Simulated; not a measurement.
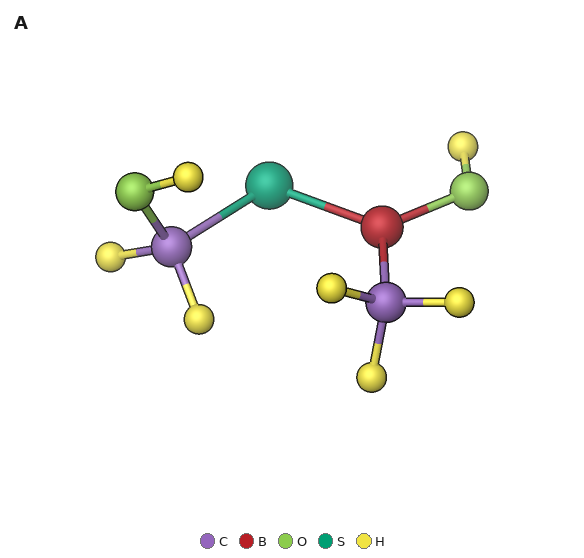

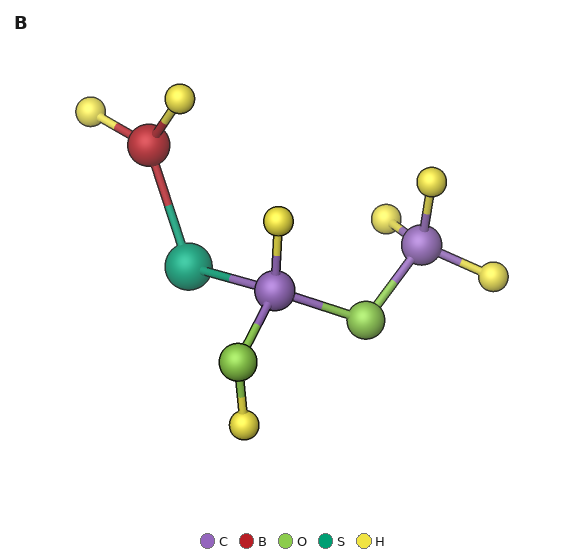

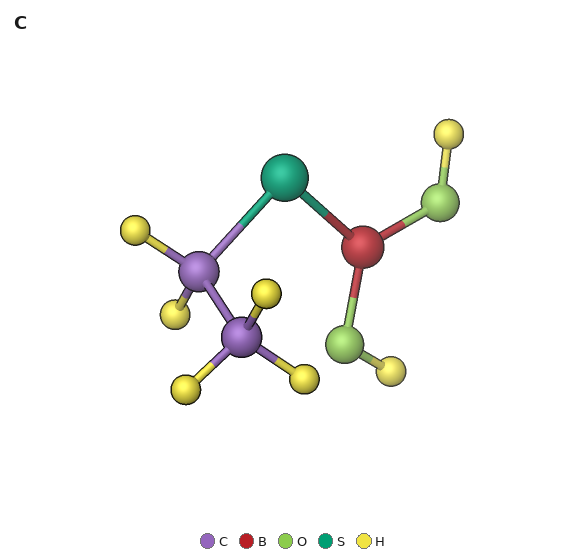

3 stationary structures of one formula. Geometries: PBE0-D4/def2-TZVP. Electronic energies: CCSD(T)/CBS (MP2 limit from def2-TZVPP and def2-QZVPP plus CCSD(T) − MP2), without zero-point energy. No frequency run is at hand to confirm each as a minimum. Each is one conformer, not always the lowest.

**Are they conformers, stereoisomers or constitutional isomers?**

They are constitutional isomers of C2H7BO2S: A `CB(O)SCO`, B `BS[C@@H](O)OC`, C `CCSB(O)O`.

**Which is lowest in energy, and by how much?**

C is lowest; A lies 162.5 kJ/mol above it, B lies 416.7 kJ/mol above it.
